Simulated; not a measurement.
**3-layer alpha-Ga2Se3 ferroelectric layer (AB) in a perpendicular field**

What dipole does a perpendicular field induce in the 3-layer alpha-Ga2Se3 ferroelectric layer (AB)? A positive field points along +c.

Calculated with an electronic-structure code; plane-wave DFT, PBE-D3(BJ), built-in PAW (set soft_1); PAW set soft_1.

## (1) Set-up

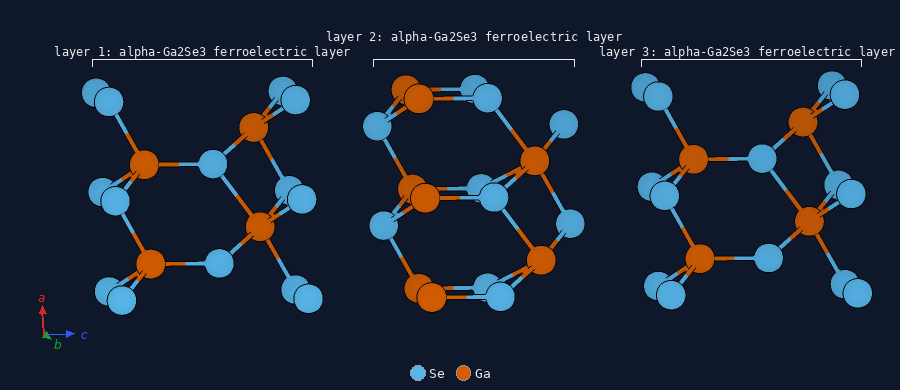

Start, viewed from the side, with the c axis across the page; selenium blue, gallium orange. 2×1×1 cells are drawn. Bonds to atoms that aren't drawn are left out. Some periodic images of atoms are drawn too.

The cell holds 15 atoms: 9 Se and 6 Ga. Cell: a = 3.840 Å, b = 3.840 Å, c = 82.810 Å, α = 90.0°, β = 90.0°, γ = 120.0°. Regions: layer 1: alpha-Ga2Se3 ferroelectric layer, 5 atoms (3 Se and 2 Ga); layer 2: alpha-Ga2Se3 ferroelectric layer, 5 atoms (3 Se and 2 Ga); layer 3: alpha-Ga2Se3 ferroelectric layer, 5 atoms (3 Se and 2 Ga). Vacuum lies along c.

## (2) Relaxation

The starting cell is a guess, so the in-plane lattice and the atoms are relaxed first, with the slab cut off from its images along the normal.

input.yaml reads:

```yaml
crystal:
  lattice:
    - [3.84, 0.0, 0.0]
    - [-1.92, 3.3255375505, 0.0]
    - [0.0, 0.0, 82.8104453331]
  atoms:
    - { symbol: Se, position: [0.0, 0.0, 0.3435556938] }
    - { symbol: Ga, position: [0.3333333333, 0.6666666667, 0.358523806] }
    - { symbol: Se, position: [0.3333333333, 0.6666666667, 0.3877471726] }
    - { symbol: Ga, position: [0.6666666667, 0.3333333333, 0.4078005897] }
    - { symbol: Se, position: [0.0, 0.0, 0.4228953039] }
    - { symbol: Se, position: [0.6666666667, 0.3333333333, 0.4603301949] }
    - { symbol: Ga, position: [0.0, 0.0, 0.4752983071] }
    - { symbol: Se, position: [0.0, 0.0, 0.5045216737] }
    - { symbol: Ga, position: [0.3333333333, 0.6666666667, 0.5245750909] }
    - { symbol: Se, position: [0.6666666667, 0.3333333333, 0.5396698051] }
    - { symbol: Se, position: [0.0, 0.0, 0.5771046961] }
    - { symbol: Ga, position: [0.3333333333, 0.6666666667, 0.5920728083] }
    - { symbol: Se, position: [0.3333333333, 0.6666666667, 0.6212961748] }
    - { symbol: Ga, position: [0.6666666667, 0.3333333333, 0.6413495921] }
    - { symbol: Se, position: [0.0, 0.0, 0.6564443062] }
  periodic: [true, true, false]
kpoints:
  mp_grid: { grid: [12, 12, 1] }
hamiltonian:
  xc: pbe
  dispersion: d3bj
  pseudopotentials: { kind: paw, paw: { folder: soft_1 } }
scf:
  occupations: { method: fermi_dirac, width: 0.05 }
  convergence: { dr2_threshold: 1.0e-09 }
relax:
  f_tol: 0.004
  max_steps: 90
  cell: {}
output:
  write_potential: true
  write_density: true
  volumetric_format: npy
```

Run with:

```sh
dft run input.yaml --threads 4 --pin off --max-ram 12288MiB --backend cpu --events-out ev --progress --plain --runs-dir out
```

Numbers of over 12 decimals in the logs are rounded to 6 here.

What it wrote:

```text
Warning: relax.cell: scf.convergence.dr2_threshold = 1e-9 eV is looser than the 1.16318736803e-10 eV advised for a relaxation that steers and ends on the stress (1e-10 eV for each atom of the cell: 15, times the square of relax.cell.stress_2d_tol = 0.05 N/m over 35.9 Å (the atoms' height at the walk's start and 5 Å past either face), 1.392e-2 GPa, over a crystal's default 0.05). What an SCF threshold leaves in a stress goes as its square root, and in the free energy as the threshold itself, and one threshold admits the most on a small cell: [figures from the program's tests cut] Set scf.convergence.dr2_threshold to 1.16318736803e-10 eV or tighter. [rest of the remark cut]
Engine: dft, x86_64-unknown-linux-gnu
Pseudopotentials: kind: paw
Pseudopotential: Se, paw, valence charge 16, recommended cutoff 420 eV (normal), soft_1/Se.paw
Pseudopotential: Ga, paw, valence charge 13, recommended cutoff 420 eV (normal), soft_1/Ga.paw
Functional definition: PBE
  parameter kappa = 0.804
  parameter beta = 0.066725
  exchange = pbe_x(kappa = kappa, mu = beta*pi^2/3)
  correlation = pbe_c(beta = beta)
Crystal: 15 atoms, lattice volume = 1057.495 Å³
Basis set: ecut = 420 eV, 20629 PW (Γ), exchange–correlation on 54×54×1152 points (8 copies of the dense FFT grid, shifted against one another)
Bands: 134, of which v1, the nominal top of the filled ones, is band 111 counted from 1 (110 counted from 0)
Symmetry: 6 space group operations
Space group: P3m1 (ITA 156), of the structure as read, at distance tolerance 1.0e-4 Å
k-points: 19 of 144 (time reversal used)
Non-local potential: Se, projectors of the file, l = 0: 2, l = 1: 2, l = 2: 3, l = 3: 1
Non-local potential: Ga, projectors of the file, l = 0: 2, l = 1: 2, l = 2: 3, l = 3: 1
PAW form: soft (Blöchl's): semilocal exchange-correlation on the pseudo side does not see the compensation charge
PAW one-centre angular grid: Se, 590 points (default); XC on 64 Gauss nodes
PAW one-centre angular grid: Ga, 590 points (default); XC on 64 Gauss nodes
Initial density: superposition of atomic densities (neutral atoms: chi_scale 0, normalization atom)
Initial wavefunctions: pseudopotential atomic-orbital guess
Functional: x = pbe(κ = 0.804, μ = 0.219515), c = pbe(β = 0.066725)
iter 1 solved again at ethr=2.91e-3 eV; its pass at ethr=3.10e-3 eV (dr2=6.47e0 eV) is discarded
SCF iter   1: F=—  HF=-71932.927783 eV  |F-HF|=—  |Δ(HF+E_count)|=         —  Δρ=2.16e-2  dr2=6.49e0  ethr=2.91e-3  ⟨swp⟩=2.7  Hψ=15087  notcnv=0
preconditioner: auto → Resta (q_TF=auto, 2.103 Å⁻¹)  ε∞=1.9  [insulator: Δε(μ)=1.177 eV  Ē_g=13.669 eV  σ=0.050 eV  W_gap=1.00  n_scr=204 (ndim 8)  ℏωp=13.1 eV  f_vac=0.646  D(μ)=0.00/eV (n_scr^D=0)  ε∞_Penn≈1.9  vacuum switching on, ρ_ref=1.4e-2 e/Å³]
SCF iter   2: F=—  HF=-71945.713238 eV  |F-HF|=—  |Δ(HF+E_count)|=    1.28e1  Δρ=3.63e-2  dr2=4.68e3  ethr=2.91e-3  ⟨swp⟩=5.2  Hψ=7580  notcnv=0  defer=288  recentre
preconditioner: auto → LDOS  [metal: Δε(μ)=0.025 eV  Ē_g=13.555 eV  σ=0.050 eV  W_gap=0.12  n_scr=204 (ndim 8)  ℏωp=13.1 eV  f_vac=0.647  D(μ)=4.84/eV (n_scr^D=22)  β→1.0]
SCF iter   3: F=—  HF=-71932.640142 eV  |F-HF|=—  |Δ(HF+E_count)|=    1.31e1  Δρ=2.01e-2  dr2=5.48e0  ethr=2.91e-3  ⟨swp⟩=4.1  Hψ=3928  notcnv=0  defer=211
SCF iter   4: F=—  HF=-71932.493359 eV  |F-HF|=—  |Δ(HF+E_count)|=   1.47e-1  Δρ=1.76e-2  dr2=4.50e0  ethr=2.47e-3  ⟨swp⟩=1.6  Hψ=2978  notcnv=0  defer=212
SCF iter   5: F=—  HF=-71932.085546 eV  |F-HF|=—  |Δ(HF+E_count)|=   4.08e-1  Δρ=1.42e-2  dr2=3.05e0  ethr=2.03e-3  ⟨swp⟩=1.8  Hψ=2825  notcnv=0  defer=245
SCF iter   6: F=—  HF=-71931.609290 eV  |F-HF|=—  |Δ(HF+E_count)|=   4.76e-1  Δρ=3.25e-3  dr2=4.04e-1  ethr=1.37e-3  ⟨swp⟩=3.0  Hψ=3641  notcnv=0  defer=246
SCF iter   7: F=—  HF=-71931.604420 eV  |F-HF|=—  |Δ(HF+E_count)|=   4.87e-3  Δρ=1.58e-3  dr2=3.08e-1  ethr=1.82e-4  ⟨swp⟩=2.6  Hψ=3953  notcnv=0  defer=284
SCF iter   8: F=—  HF=-71931.601314 eV  |F-HF|=—  |Δ(HF+E_count)|=   3.11e-3  Δρ=5.80e-4  dr2=2.44e-1  ethr=1.39e-4  ⟨swp⟩=1.6  Hψ=2331  notcnv=0  defer=284
SCF iter   9: F=—  HF=-71931.599288 eV  |F-HF|=—  |Δ(HF+E_count)|=   2.03e-3  Δρ=3.42e-4  dr2=2.17e-1  ethr=1.10e-4  ⟨swp⟩=1.1  Hψ=2271  notcnv=0  defer=284
SCF iter  10: F=—  HF=-71931.585695 eV  |F-HF|=—  |Δ(HF+E_count)|=   1.36e-2  Δρ=7.18e-4  dr2=6.60e-3  ethr=9.79e-5  ⟨swp⟩=2.3  Hψ=2691  notcnv=0  defer=288
SCF iter  11: F=—  HF=-71931.587345 eV  |F-HF|=—  |Δ(HF+E_count)|=   1.65e-3  Δρ=2.30e-4  dr2=3.71e-2  ethr=2.97e-6  ⟨swp⟩=2.8  Hψ=3802  notcnv=0  defer=277
SCF iter  12: F=—  HF=-71931.586580 eV  |F-HF|=—  |Δ(HF+E_count)|=   7.66e-4  Δρ=2.03e-4  dr2=1.29e-2  ethr=2.97e-6  ⟨swp⟩=2.1  Hψ=2904  notcnv=0  defer=277
SCF iter  13: F=—  HF=-71931.586333 eV  |F-HF|=—  |Δ(HF+E_count)|=   2.46e-4  Δρ=8.49e-5  dr2=1.87e-4  ethr=2.97e-6  ⟨swp⟩=2.2  Hψ=2538  notcnv=0  defer=267
SCF iter  14: F=—  HF=-71931.586410 eV  |F-HF|=—  |Δ(HF+E_count)|=   7.67e-5  Δρ=6.29e-5  dr2=2.98e-3  ethr=8.42e-8  ⟨swp⟩=2.7  Hψ=3662  notcnv=0  defer=267
SCF iter  15: F=—  HF=-71931.586352 eV  |F-HF|=—  |Δ(HF+E_count)|=   5.82e-5  Δρ=2.56e-5  dr2=3.97e-4  ethr=8.42e-8  ⟨swp⟩=2.1  Hψ=2696  notcnv=0  defer=267
SCF iter  16: F=—  HF=-71931.586343 eV  |F-HF|=—  |Δ(HF+E_count)|=   8.95e-6  Δρ=1.06e-5  dr2=9.34e-6  ethr=8.42e-8  ⟨swp⟩=1.8  Hψ=2324  notcnv=0  defer=267
SCF iter  17: F=—  HF=-71931.586493 eV  |F-HF|=—  |Δ(HF+E_count)|=   1.50e-4  Δρ=7.16e-6  dr2=2.33e-6  ethr=4.21e-9  ⟨swp⟩=2.4  Hψ=3709  notcnv=0  defer=267
SCF iter  18: F=—  HF=-71931.586493 eV  |F-HF|=—  |Δ(HF+E_count)|=   2.78e-7  Δρ=3.44e-6  dr2=1.48e-6  ethr=1.05e-9  ⟨swp⟩=2.7  Hψ=3658  notcnv=0  defer=267
SCF iter  19: F=—  HF=-71931.586493 eV  |F-HF|=—  |Δ(HF+E_count)|=   5.37e-8  Δρ=1.52e-6  dr2=2.57e-7  ethr=6.67e-10  ⟨swp⟩=2.6  Hψ=3632  notcnv=0  defer=267
SCF iter  20: F=—  HF=-71931.586493 eV  |F-HF|=—  |Δ(HF+E_count)|=   2.39e-8  Δρ=6.10e-7  dr2=3.91e-9  ethr=1.16e-10  ⟨swp⟩=2.9  Hψ=3029  notcnv=0  defer=267
SCF iter  21: F=—  HF=-71931.586493 eV  |F-HF|=—  |Δ(HF+E_count)|=   7.06e-9  Δρ=2.49e-7  dr2=3.94e-9  ethr=1.76e-12  ⟨swp⟩=3.0  Hψ=5122  notcnv=0  defer=267
SCF iter  22: F=—  HF=-71931.586493 eV  |F-HF|=—  |Δ(HF+E_count)|=  5.24e-10  Δρ=1.33e-7  dr2=1.22e-9  ethr=1.76e-12  ⟨swp⟩=2.3  Hψ=3558  notcnv=0  defer=267
SCF iter  23: F=-71931.586493 eV  HF=-71931.586493 eV  |F-HF|=2.31e-9  |Δ(HF+E_count)|=   2.10e-9  Δρ=6.68e-8  dr2=6.39e-11  ethr=1.00e-12  ⟨swp⟩=8.5  Hψ=14061  notcnv=0
SCF 1 converged in 23 iterations: F = -71931.586493 eV  dr2 = 6.39e-11
[...]
preconditioner: auto → LDOS  [metal: Δε(μ)=0.070 eV  Ē_g=14.220 eV  σ=0.050 eV  W_gap=0.33  n_scr=192 (ndim 8)  ℏωp=13.3 eV  f_vac=0.658  D(μ)=1.09/eV (n_scr^D=10)  β→1.0]
SCF iter   2: F=—  HF=-71931.931609 eV  |F-HF|=—  |Δ(HF+E_count)|=   1.58e-4  Δρ=1.71e-5  dr2=1.55e-6  ethr=4.84e-10  ⟨swp⟩=4.1  Hψ=7282  notcnv=0
SCF iter   3: F=—  HF=-71931.931608 eV  |F-HF|=—  |Δ(HF+E_count)|=   1.43e-6  Δρ=7.83e-6  dr2=7.52e-7  ethr=4.84e-10  ⟨swp⟩=2.9  Hψ=5132  notcnv=0
SCF iter   4: F=—  HF=-71931.931607 eV  |F-HF|=—  |Δ(HF+E_count)|=   5.04e-7  Δρ=2.30e-6  dr2=9.25e-8  ethr=3.39e-10  ⟨swp⟩=2.6  Hψ=4183  notcnv=0
SCF iter   5: F=—  HF=-71931.931607 eV  |F-HF|=—  |Δ(HF+E_count)|=   5.08e-8  Δρ=6.25e-7  dr2=3.03e-8  ethr=4.16e-11  ⟨swp⟩=2.7  Hψ=4661  notcnv=0
SCF iter   6: F=—  HF=-71931.931607 eV  |F-HF|=—  |Δ(HF+E_count)|=   4.06e-9  Δρ=3.04e-7  dr2=1.81e-8  ethr=1.36e-11  ⟨swp⟩=2.3  Hψ=3712  notcnv=0
SCF iter   7: F=—  HF=-71931.931607 eV  |F-HF|=—  |Δ(HF+E_count)|=  7.86e-10  Δρ=1.13e-7  dr2=1.61e-9  ethr=8.15e-12  ⟨swp⟩=1.9  Hψ=2716  notcnv=0
iter 8 met the thresholds in force, and the SCF goes on: an eigenvalue changes by 2.85 meV, over its tolerance of 1.12 meV (output.eigenvalues, Limitations)
SCF iter   8: F=-71931.931607 eV  HF=-71931.931607 eV  |F-HF|=0.00e0  |Δ(HF+E_count)|=  1.46e-10  Δρ=4.71e-8  dr2=1.34e-10  ethr=1.00e-12  ⟨swp⟩=13.5  Hψ=18646  notcnv=0
iter 9 met the thresholds in force, and the SCF goes on: an eigenvalue changes by 1.86 meV, over its tolerance of 1.04 meV (output.eigenvalues, Limitations)
SCF iter   9: F=-71931.931607 eV  HF=-71931.931607 eV  |F-HF|=1.40e-9  |Δ(HF+E_count)|=   1.38e-9  Δρ=2.69e-8  dr2=2.03e-11  ethr=1.00e-12  ⟨swp⟩=6.8  Hψ=14732  notcnv=0
Mixer restart at iter 9: flushing history
SCF iter  10: F=-71931.931607 eV  HF=-71931.931607 eV  |F-HF|=5.63e-8  |Δ(HF+E_count)|=   2.58e-9  Δρ=1.66e-7  dr2=5.90e-8  ethr=1.00e-12  ⟨swp⟩=1.1  Hψ=2548  notcnv=0  κ⁻¹=1.0e0(r=1)
SCF iter  11: F=-71931.931607 eV  HF=-71931.931607 eV  |F-HF|=3.51e-9  |Δ(HF+E_count)|=  6.11e-10  Δρ=2.58e-8  dr2=1.81e-10  ethr=1.00e-12  ⟨swp⟩=6.7  Hψ=13673  notcnv=0
SCF 8 converged in 11 iterations: F = -71931.931607 eV  dr2 = 1.81e-10
relax step   8: F+E_penalty+E_count = -71931.93160738 eV  Δ(F+E_penalty+E_count) = +1.641e-3 eV  max|allowed force component| = 5.424e-4 eV/Å  Δτ_max = 0.0000 Å  P = +0.009 N/m  Ω = 1030.558 Å³  fix = [c, alpha, beta]  reactions: c +0.000 N/m  stress off target by 8.54e-3 N/m on what of the cell is left free  SCF on the basis re-selected at this cell (its energy is not comparable with the rows above)  (11 SCF iters)
basis re-selected at this cell: Δ(F+E_penalty+E_count) = +1.641e-3 eV, ΔP = +0.007 N/m vs the last step (what re-selecting the basis moved, of the pressure what is left beyond the Pulay correction that the steps carried, after the strain that the cell walked since its last selection, with what the two solves' SCF thresholds leave and, on support functions, any second-order correction that the steps lacked; it is no m [...]
WARN: The output density's exchange-correlation potential varies sharply where the density is thin. Do not read a vacuum level from v_tot or v_xc, or from such a field of the output density. On a cell that repeats whose density bears no net charge and no dipole along the vacuum's axis use v_es (v_loc + v_h of the components); under efield.dipole_correction with no amplitude use v_es + v_field, which holds any externa [...]
SCF converged after 11 iterations
an eigenvalue changed by more than its tolerance at an iteration that met the thresholds in force, so the SCF went on 2 times, its first undamped step at iteration 9: the last check found none over its tolerance
Free energy (F): -71931.931607 eV
Harris-Foulkes:  -71931.931607 eV  (|F-HF|=3.51e-9)
Internal energy: -71931.922513 eV  (E = F + TS)
E sigma→0 (E₀):  -71931.927060 eV
Entropy (-TS):   -0.009094 eV (-0.606 meV/atom)
Fermi energy:    -4.879283 eV
--- Per-component energies (eV) ---
  E_band       = -6733.988068
  E_kinetic    = 1666.028689
  E_local      = -4123754.809261  (includes V_loc(G=0)·N_el)
  E_nonlocal   = -3741.351460
  E_hartree    = 2062197.531300
  E_xc         = -1143.366748
  E_vxc        = -1146.261955  (∫ρ·V_xc dr)
  E_paw        = -31129.623398  (= ΣΔE_a)
  E_vpaw       = -4152.645405  (= ΣTr[D̂ρ^β])
  E_aug_tail   = -0.004669  (compensation charges beyond the density's cutoff)
  E_ewald      = 2023978.159182
  E_disp       = -4.486148  (pairwise vdW)
  E_smearing   = -0.009094  (= −TS)
  E_closure    = 0.000000  (closes the sum)
  Σ components = -71931.931607   (vs F -71931.931607, Δ=0.00e0)
--- Forces (eV/Å), atoms counted from 1 ---
  atom   1  Se     0.00000000    -0.00000000    -0.00019022
  atom   2  Ga     0.00000000    -0.00000000    -0.00012018
  atom   3  Se     0.00000000    -0.00000000     0.00022486
  atom   4  Ga    -0.00000000     0.00000000    -0.00042951
  atom   5  Se     0.00000000     0.00000000     0.00021038
  atom   6  Se     0.00000000    -0.00000000     0.00041667
  atom   7  Ga    -0.00000000    -0.00000000     0.00000579
  atom   8  Se     0.00000000    -0.00000000    -0.00004181
  atom   9  Ga    -0.00000000     0.00000000     0.00022814
  atom  10  Se     0.00000000     0.00000000     0.00042212
  atom  11  Se    -0.00000000    -0.00000000    -0.00054248
  atom  12  Ga     0.00000000    -0.00000000     0.00013050
  atom  13  Se     0.00000000    -0.00000000    -0.00018675
  atom  14  Ga    -0.00000000     0.00000000    -0.00012629
  atom  15  Se    -0.00000000     0.00000000    -0.00000270
  max |Σ_I F_I| component: 1.48e-6 eV/Å
--- 2D stress c σ (N/m, compression-positive) ---
        0.008538       0.000000       0.000000
        0.000000       0.008538      -0.000000
        0.000000      -0.000000       0.000000
  P = ½ c Tr σ = 0.0085 N/m
--- Band table (eV; the first three rows and the last of 19) ---
  k-point 0: bands = [... 107 lower, -5.2710, -5.2710, -5.1370, -5.1370, -4.9326, -4.3415, -3.8501, -3.5179, ... 19 higher]
  k-point 1: bands = [... 107 lower, -5.5801, -5.5266, -5.3514, -4.9790, -4.4627, -3.8551, -3.3983, -3.2145, ... 19 higher]
  k-point 2: bands = [... 107 lower, -5.8786, -5.8285, -5.4793, -4.9340, -3.9605, -3.3800, -3.2217, -2.8857, ... 19 higher]
  k-point 18: bands = [... 107 lower, -6.9566, -6.5711, -6.0795, -5.4732, -3.9840, -3.6036, -3.4108, -2.9164, ... 19 higher]
  the weakly bound empty levels are not read free of the cell's end (no_gap_told)
--- Relaxed structure (7 steps of the walk, 7 accepted, 1 SCFs on fresh bases) ---
  F+E_penalty+E_count = -71931.93160738 eV   max|allowed force component| = 5.424e-4 eV/Å   (the final SCF, on the basis selected at the relaxed cell)
  cell:  # Å, volume = 1030.5576 Å³
    - [3.790777, 0, 0]
    - [-1.895389, 3.282909, 0]
    - [0, 0, 82.8104453331]
  atoms:
    - { symbol: Se, position: [-6.203210381817194e-18, -1.973729821365554e-17, 0.348451] }
    - { symbol: Ga, position: [0.333333, 0.666667, 0.362347] }
    - { symbol: Se, position: [0.333333, 0.666667, 0.390672] }
    - { symbol: Ga, position: [0.666667, 0.333333, 0.409738] }
    - { symbol: Se, position: [-1.4046264975138478e-17, -1.9737298213655542e-17, 0.424954] }
    - { symbol: Se, position: [0.666667, 0.333333, 0.462532] }
    - { symbol: Ga, position: [-1.6955223408716767e-17, -1.973729821365554e-17, 0.476305] }
    - { symbol: Se, position: [-1.925316016692901e-17, -1.973729821365554e-17, 0.504697] }
    - { symbol: Ga, position: [0.333333, 0.666667, 0.523662] }
    - { symbol: Se, position: [0.666667, 0.333333, 0.538910] }
    - { symbol: Se, position: [-2.4424386427497892e-17, -1.973729821365554e-17, 0.575409] }
    - { symbol: Ga, position: [0.333333, 0.666667, 0.589182] }
    - { symbol: Se, position: [0.333333, 0.666667, 0.617583] }
    - { symbol: Ga, position: [0.666667, 0.333333, 0.636750] }
    - { symbol: Se, position: [-3.2038222865085855e-17, -1.973729821365554e-17, 0.651995] }
```

The job ended after 13 min (4 threads of AMD EPYC 7R13 (Zen 3), shared host; peak memory 3.9 GiB; 51 min of CPU time).

Relaxation path:

| step | energy less that of the first step (eV) | largest force component (eV/Å) | volume (Å³) |
| --- | --- | --- | --- |
| 1 | 0.0000 | 0.8369 | 1057.49 |
| 2 | -0.2764 | 0.4126 | 1039.98 |
| 3 | -0.3365 | 0.1508 | 1027.76 |
| 4 | -0.3446 | 0.0644 | 1028.58 |
| 5 | -0.3467 | 0.0145 | 1029.84 |
| 6 | -0.3467 | 0.0075 | 1030.38 |
| 7 | -0.3468 | 0.0005 | 1030.56 |
| 8* | -0.3451 | 0.0005 | 1030.56 |

Relaxation steps marked * repeat the geometry before them on a plane-wave basis chosen anew for their cell, so energy and pressure can jump there.

Forces are held to the 6 operations that the run works with; a distortion that breaks them can't arise in this run.

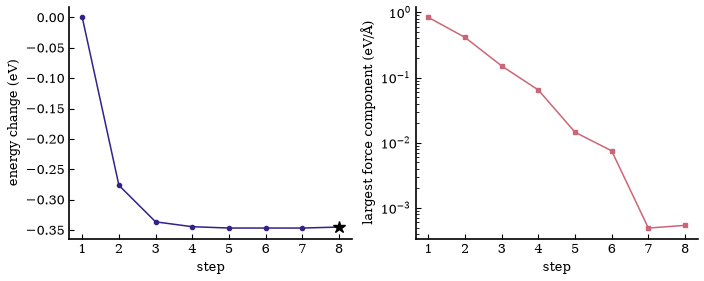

Energy and largest force along the relaxation. Stars mark steps on a basis chosen anew.

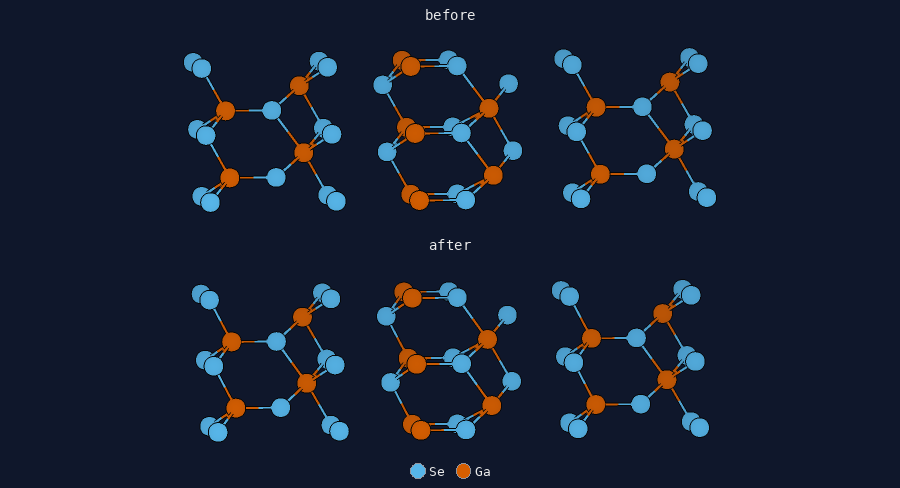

The structure before and after the relaxation, drawn at the same scale. Bonds to atoms that aren't drawn are left out.

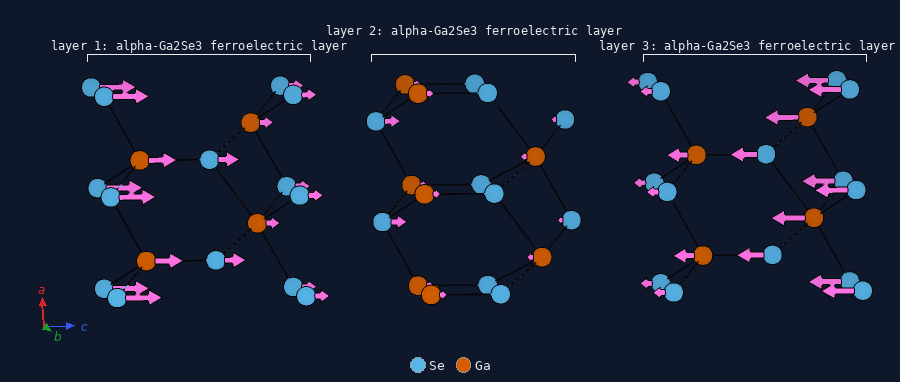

Displacements in the relaxation, exaggerated, measured against the changing cell; the longest in the cell stands for 0.41 Å. Bonds to atoms that aren't drawn are left out. 2×1×1 cells are drawn. Some periodic images of atoms are drawn too.

```
cell as run  before  after  change
      a (Å)   3.840  3.791  -1.3 %
      b (Å)   3.840  3.791  -1.3 %
```

The atoms that moved most (Å, along periodic axes as changes of fractional coordinates times the final cell, across vacuum about the mean position):

| atom | dx | dy | dz | length |
| --- | --- | --- | --- | --- |
| Se1 | 0.000 | 0.000 | 0.405 | 0.405 |
| Ga14 | 0.000 | 0.000 | -0.381 | 0.381 |
| Se15 | 0.000 | 0.000 | -0.368 | 0.368 |
| Ga2 | 0.000 | 0.000 | 0.317 | 0.317 |
| Se13 | 0.000 | 0.000 | -0.308 | 0.308 |
| Se3 | 0.000 | 0.000 | 0.242 | 0.242 |
| Ga12 | 0.000 | 0.000 | -0.239 | 0.239 |
| Se6 | 0.000 | 0.000 | 0.182 | 0.182 |

This step gave:

```yaml
energy_at_zero_smearing: -71931.9271 eV
```

The lattice constant a goes from 3.840 to 3.791 Å.

(Part 1 of 2 ends here.)

[Logs are printed without paths, hosts, clocks, repeated set-up lines and the standing remarks that a program may print on its own settings, such as how far it seeks lower states.]

[Hosts, paths, dates, database ids (printed as entryN), source tags and the programs' standing remarks are cut or masked in the printed files.]

[Maps of the electrostatic potential energy from the program leave out the sawtooth potential of an applied field or a dipole correction, so their vacuum need not be flat; planar profiles and work functions include it.]
